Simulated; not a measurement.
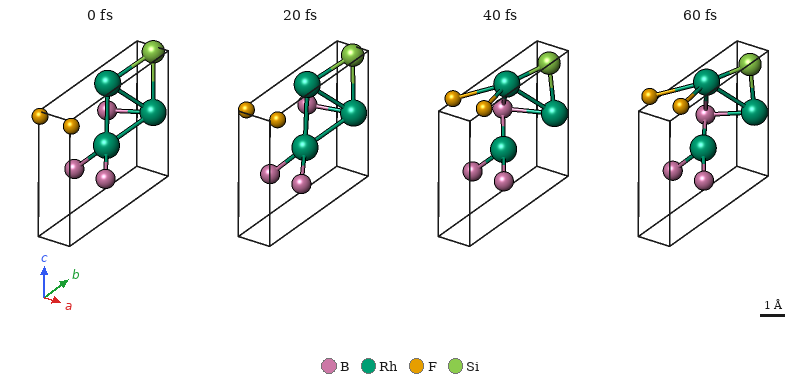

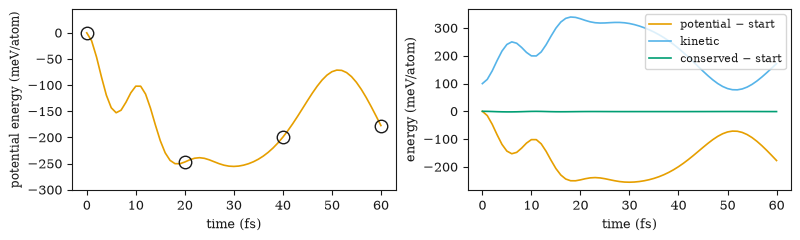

A Born-Oppenheimer molecular dynamics run of a defect cell of composition SiB₂Rh₃F (7 atoms in the cell), 60 fs long. Frames and the history of the run. The picture is a ball-and-stick view of the reduced simulation cell, seen slightly off an axis. Bonds to atoms that aren't drawn are left out. Lengths and directions refer to the drawn axes.

All numbers below come from DFT, PAW plane waves, PBE. Run with plane-wave cutoff 420 eV; k-point mesh 3 × 3 × 5; cold smearing 0.15 eV; Nosé-Hoover thermostat (NVT); set temperature 900 K; time step 1 fs.

The input:
```yaml
crystal:
  lattice:
    - [2.764247, 4.795885, -0.001144]
    - [-2.752998, 4.789391, -0.017152]
    - [0.008585, -0.005665, 2.989987]
  atoms:
    - { symbol: B, position: [0.306767, 0.311866, 0.986591] }
    - { symbol: B, position: [0.635904, 0.698612, 0.000258] }
    - { symbol: Rh, position: [0.472203, 0.497303, 0.455078] }
    - { symbol: Rh, position: [0.485501, 0.996239, 0.447413] }
    - { symbol: Rh, position: [0.01123, 0.467668, 0.448978] }
    - { symbol: F, position: [0.987411, 0.965046, 0.997413] }
    - { symbol: Si, position: [0.008509, 0.9524, 0.456406] }
kpoints:
  mp_grid: { grid: [3, 3, 5] }
magnetization:
  spin_polarized: false
scf:
  occupations: { method: cold, width: 0.15 }
hamiltonian:
  pseudopotentials: { kind: paw }
  xc: pbe
basis:
  ecutwfc: 420
md:
  timestep: 1.0
  n_steps: 60
  ensemble: nvt_nose_hoover
  temperature: 900.0
  initial_velocities: maxwell_boltzmann
  seed: 291925
```

Command:
```bash
dft run input.yaml --threads 2 --pin off --max-ram 2560MiB --backend cpu --events-out ev --progress --plain --runs-dir out
```

**Describe the run.**

Over the second half the temperature averages 1631 K (spread ±743 K). That is above the set 900 K, because the structure releases potential energy faster than the thermostat removes it. The potential energy is still drifting at the end, so the run hasn't reached equilibrium. The potential energy in the second half lies on average 160 meV per atom below the first frame. The first frame is far from relaxed (forces up to 12.6 eV/Å), so much of the motion is the structure settling. Root-mean-square distances from the starting positions over the second half, with the common drift of all atoms taken out: F 0.98 Å, Si 0.56 Å, B 0.24 Å, Rh 0.14 Å. The run lasts only 60 fs, too short to tell vibration from diffusion. Bond changes: one F–Si bond breaks at about 45 fs.

Limits of the set-up: the k-point mesh is coarse for a cell with partly filled bands; the periodic images lie only 3.0 Å apart, so the values are limited by the cell's size.

Cost: the run behind this (7 atoms in its input) took 2.7 min of wall time on 2 threads of Arm Neoverse V1. The host was shared, and the program was a development build.
